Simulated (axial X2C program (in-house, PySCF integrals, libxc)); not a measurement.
Run report: AcNa, relativistic diatomic calculation

AcNa, single determinant with Ω = 1. Computed at this level: BP86, two-component X2C with atomic mean-field Coulomb and Gaunt terms, Ac dyall-cv3z, Na dyall-cv3z (cores contracted) (axial X2C program (in-house, PySCF integrals, libxc)).

### Results in brief

- outcome: converged
- bond length rₑ: 3.809 Å
- ωₑ: 102.2 cm⁻¹
- energy at the minimum: −25897.98320 hartree
- depth below the fragments: 0.41 eV
- hardware: 2 threads of Arm Neoverse V2, 24 GiB of memory available, shared host
- wall time: 13 s (CPU time 26 s)
- peak memory: 3.2 GiB

### Input
```
{"zs": [89, 11], "q": 0, "bas": ["dyall-cv3z", "dyall-cv3z"], "levels": ["PBE0", "HF", "M06", "BP86", "TPSSh"], "cc": true, "r0": 3.41, "thr": -2.0, "nmax": 140}
```

The line is the task of a batch: nuclear charges, charge, bases, the levels to run, a first guess of the distance and further settings. This report covers BP86 with spin-orbit coupling. The log is that of the reference distance 3.836 Å.

The run was one of a batch that the task file lists, launched with:
```bash
python <driver script> task.json out
```

### The program's output
```
two-component X2C + atomic mean field  BP86
basis functions 274  fitting functions 1265  grid points 5089
iter        total energy     max residual
   1     -25897.977999337     4.46e-01
   2     -25897.982955615     6.91e-03
   3     -25897.983100427     1.08e-02
   4     -25897.983158836     3.89e-03
   5     -25897.983178819     3.57e-03
   6     -25897.983186223     7.42e-04
   7     -25897.983187467     7.15e-04
   8     -25897.983188028     2.23e-04
   9     -25897.983188157     8.58e-05
  10     -25897.983188191     5.43e-05
  11     -25897.983188205     1.50e-05
  12     -25897.983188214     2.25e-05
  13     -25897.983188217     1.29e-05
converged
one-electron -35442.18426351  Coulomb 9910.98141915  exact exchange 0.00000000  xc functional -474.71780582  nuclear repulsion 135.05330800  atomic mean-field constant -27.11584603
```

### The points of the curve

```tsv
R (Å)	E (hartree)	dipole (D; origin at the first atom, positive when the second is positive)	highest filled (eV)	lowest empty (eV)
3.337	−25897.978260	0.79	−2.38	−2.28
3.491	−25897.981216	0.85	−2.39	−2.27
3.606	−25897.982473	0.88	−2.40	−2.28
3.721	−25897.983083	0.90	−2.41	−2.29
3.836	−25897.983188	0.92	−2.43	−2.30
3.970	−25897.982874	0.94	−2.45	−2.32
4.104	−25897.982194	0.95	−2.46	−2.34
4.277	−25897.981002	0.97	−2.49	−2.37
4.488	−25897.979317	0.98	−2.52	−2.39
4.795	−25897.976821	0.97	−2.55	−2.40
5.217	−25897.973861	0.91	−2.59	−2.40
5.754	−25897.971225	0.74	−2.64	−2.40
```

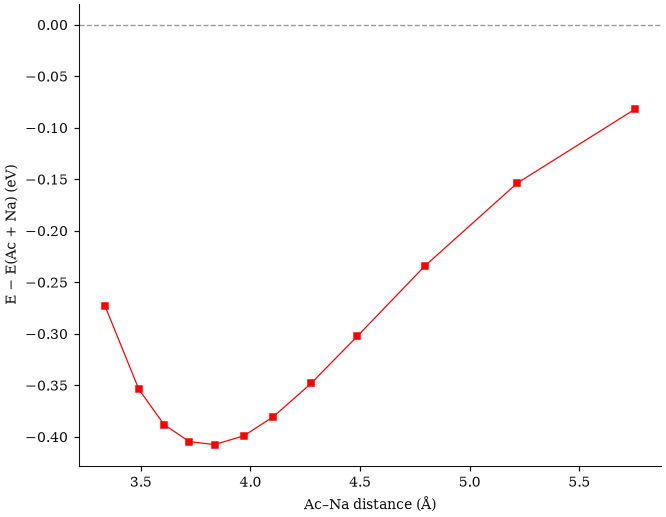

**Figure 1.** Energy at 12 bond lengths, for one set of occupations held fixed; the line joins the points. A polynomial of degree 6 through 9 points gives rₑ = 3.809 Å, ωₑ = 102.2 cm⁻¹, ωₑxₑ = 0.50 cm⁻¹ and Bₑ = 0.05566 cm⁻¹. The minimum lies 0.41 eV below Ac + Na, each computed as one determinant at the same level.

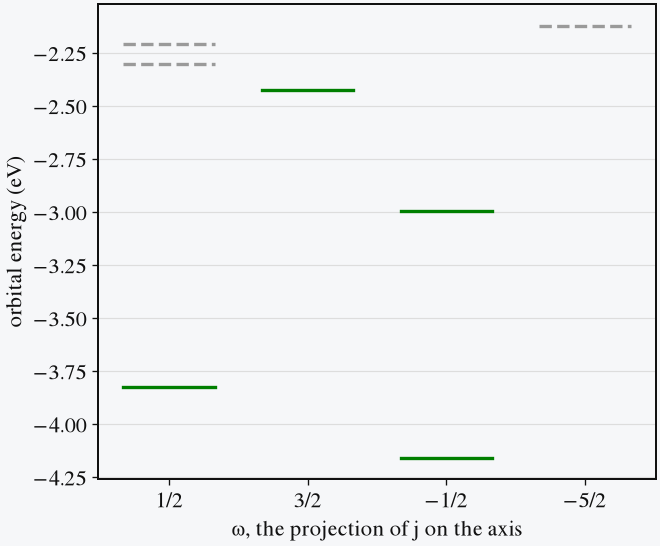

**Figure 2.** Orbital energies near the frontier at 3.84 Å, filled (solid) and empty (dashed). The highest filled spinor (3/2; 99 % Ac d) lies at −2.43 eV, the lowest empty one (1/2; 26 % Ac d, 26 % Ac p) at −2.30 eV.
